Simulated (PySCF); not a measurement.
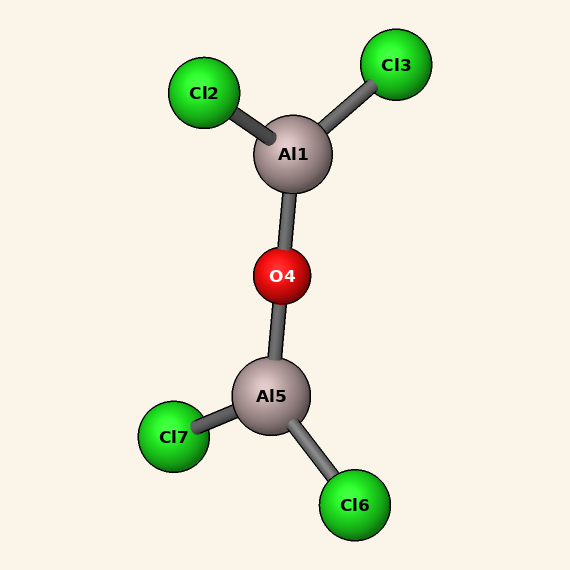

The questions are on IAO charges. The computed structure is the end point of a PBE0-D3(BJ)/def2-SVP optimisation. No frequency run is at hand to confirm it as a minimum. Level of theory: PBE0/pcSseg-1 (pcSseg-2 on Al), gas phase (PySCF 2.14.0).

Give the IAO charges atom by atom.

```json
{"atom": "Al1", "value (e)": "1.15"}
{"atom": "Cl2", "value (e)": "−0.34"}
{"atom": "Cl3", "value (e)": "−0.34"}
{"atom": "O4", "value (e)": "−0.94"}
{"atom": "Al5", "value (e)": "1.15"}
{"atom": "Cl6", "value (e)": "−0.34"}
{"atom": "Cl7", "value (e)": "−0.34"}
```

Time and hardware: the PBE0/pcSseg-1 Al:pcSseg-2 NMR shielding run behind this (7 atoms in its input) needed 42 s on one thread of Intel Xeon at 2.6 GHz, with a peak memory of 1.1 GiB. The host was shared with other jobs.
